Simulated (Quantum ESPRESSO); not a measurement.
# Dipole at the next field: honeycomb BAs, 1 layer

**Set-up.** Quantum ESPRESSO 7.5, vdW-DF-cx, GBRV ultrasoft, PBE files; sawtooth field along the normal with dipole correction, ions clamped, threshold 1e-9 Ry; cell area 9.918 Å².

| field (V/Å) | dipole (e Å a cell) |
| --- | --- |
| 0 | 0.00000 |
| 0.1 | 0.01534 |
| 0.2 | 0.03071 |

**Question.** What is the dipole at 0.3 V/Å, and what electrostatic thickness 4πα/A follows from the rows?

**Worked estimate.** The slope is (0.03071 − (0.00000))/0.2 = 0.1535 e Å²/V, so 4πα/A = 180.95 × 0.1535/9.918 = 2.80 Å. Linear response gives p = 0.00000 + 0.1535 × (0.3) = 0.04606 e Å; a parabola through the three rows gives 0.04611.

What the calculation gave: p = 0.04609 e Å. The line misses by 0.1 % of the induced dipole and the parabola by 0.0 %. The response is linear over this range.

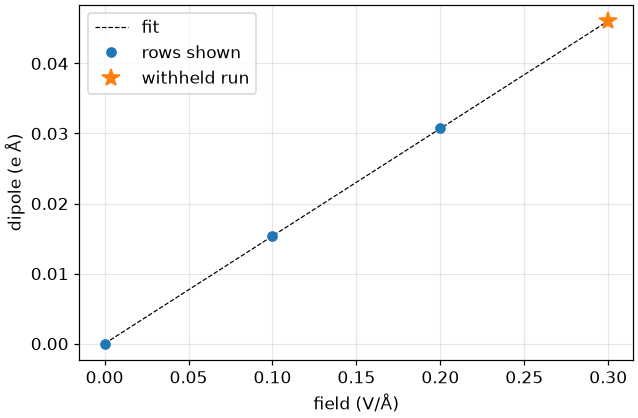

The rows shown, the fit and the withheld run.

**Limits.** Electrons alone respond; local and semilocal functionals tend to overscreen.

Measured cost of this study's runs, whether or not they are used above (Quantum ESPRESSO's pw.x, SCF, vdW-DF-cx, BAs, 2 atoms, k-mesh 12×12×1, cutoff 40 Ry): 4 runs, 57 to 81 s each, on 4 MPI ranks of Arm Neoverse N1, shared host.
